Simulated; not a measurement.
# Emission and its phonon sideband, S = 12.3

A model of a colour centre with displaced harmonic modes; the modes are chosen for illustration and stand for no material. The left panel shows two vibrations and how strongly an electronic transition excites each, the right one the spectrum that follows, at 150 K and 600 K. The transition without any vibration lies at 2.026 eV (dashed).

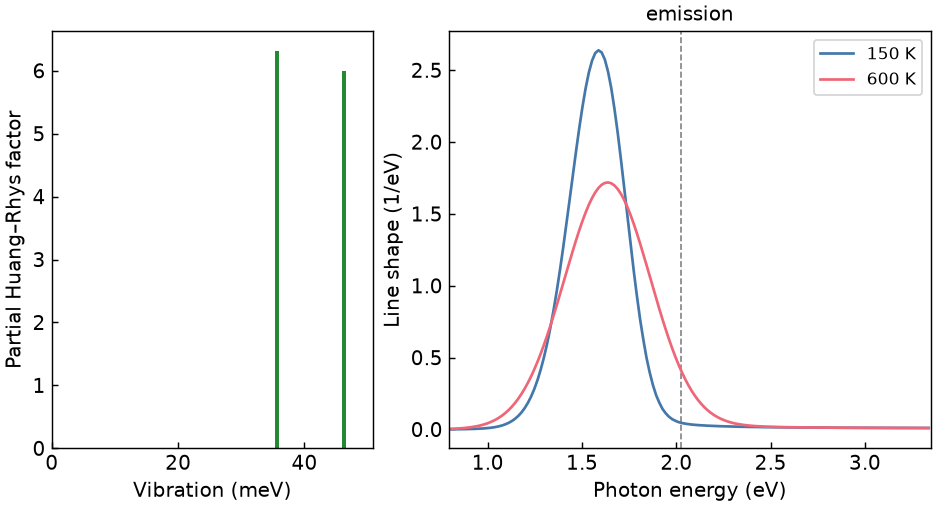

The Huang–Rhys factors add up to 12.30, the mean number of quanta that the transition leaves behind at low temperature. The mode at 46.2 meV carries the largest part of the relaxation energy, which is 0.50 eV in all. At absolute zero the zero-phonon line has a share exp(−12.30) = 4.6 × 10⁻⁶ of the line shape, before the factor of the photon energy that emission and absorption add, so the spectrum is all sideband. From 150 K to 600 K the emission's width at half height goes from 323 to 527 meV.

Unless a measurement is named, the values are calculated.

The run (sum-sidebands (post-processing)) took 0.4 s on 1 thread of Arm Neoverse N1, shared host.
